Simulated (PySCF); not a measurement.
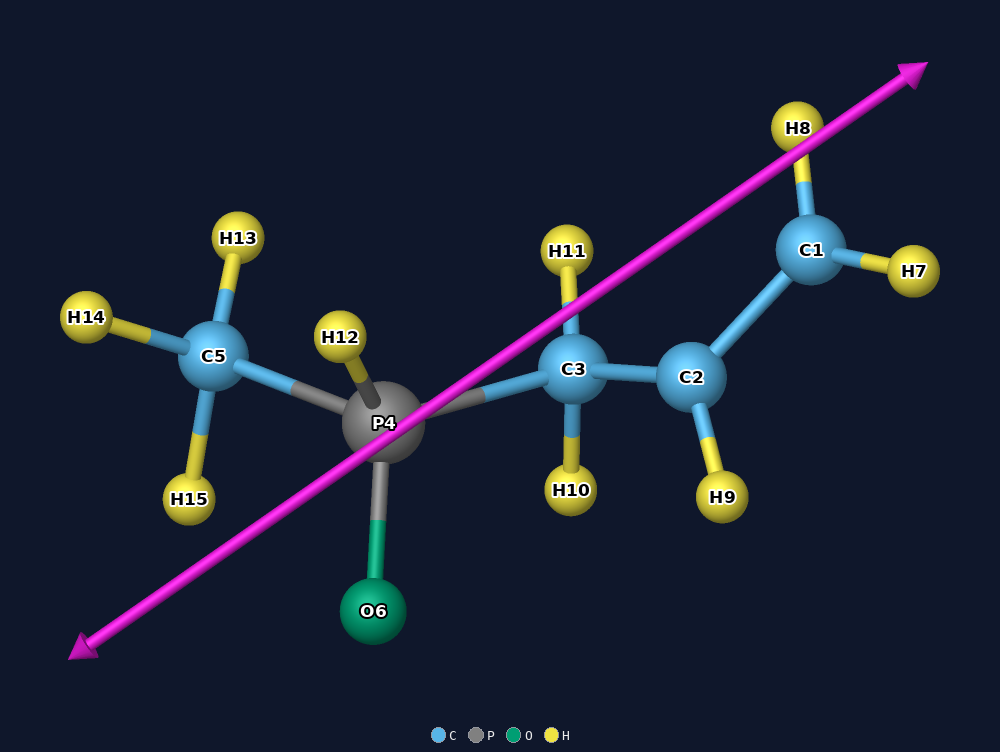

The double arrow shows the direction of the transition dipole to excited singlet state 4 (its length means nothing). Geometry: a distorted geometry made from a computed GFN2-xTB structure, not a minimum. Method: TDDFT CAM-B3LYP/def2-SVPD, vertical, gas phase, core orbitals frozen in the response (PySCF 2.14.0).

Question. Give its energy, strength and character.

Answer. 6.83 eV (182 nm), oscillator strength 0.17, mainly HOMO−2 → LUMO (weight 0.77); transition dipole 2.57 D.

Timing: the TDDFT CAM-B3LYP/def2-SVPD run behind this (15 atoms in its input) needed 30 s (wall time) on one thread of Arm Neoverse V1, with a peak memory of 0.92 GiB. The host was shared, so the time is rough.
